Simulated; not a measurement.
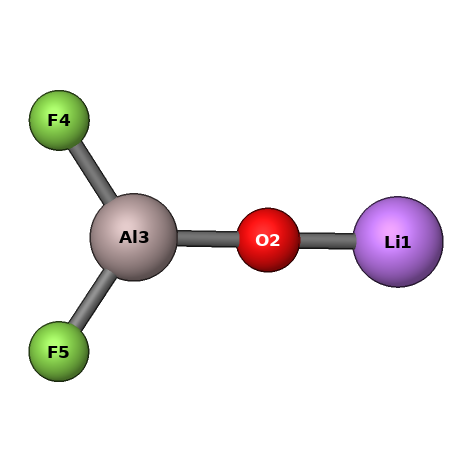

The questions are on Mulliken charges. Computed geometry: PBE-D4/def2-SVP optimisation. No frequency run is at hand to confirm it as a minimum. Level of theory: RKS PBE-D4/def2-SVP.

List the Mulliken charges.

```
atom  value (e)
 Li1       0.61
  O2      −0.70
 Al3       0.85
  F4      −0.38
  F5      −0.38
```

Mulliken values depend strongly on the basis set and can even reverse the polarity of a bond.

The run behind this (5 atoms in its input) took 18 s (wall time) on 2 threads of Arm Neoverse V2. The host was shared, so the time is rough. The program was a development build.
